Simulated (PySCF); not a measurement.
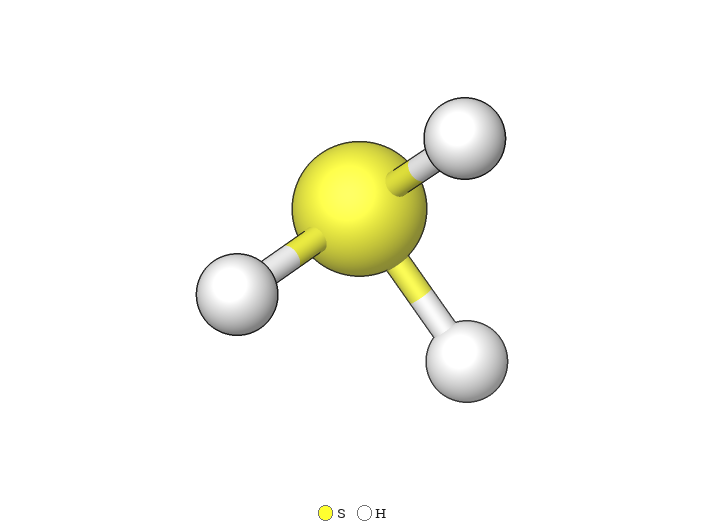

(Drawn from a calculation with PySCF.)

State: charge +1, singlet.

Count the atoms of each element.

H3S(+), 4 atoms: 3 hydrogen and 1 sulfur.

How many sets of symmetry-equivalent atoms are there?

2: 1 S, 3 H.

Give a SMILES string for it.

[SH3+]

Run time: the PBE0-D3(BJ)/def2-SVP geometry optimisation behind this (4 atoms in its input) took 0.9 s (wall time) on one thread (processor not recorded).
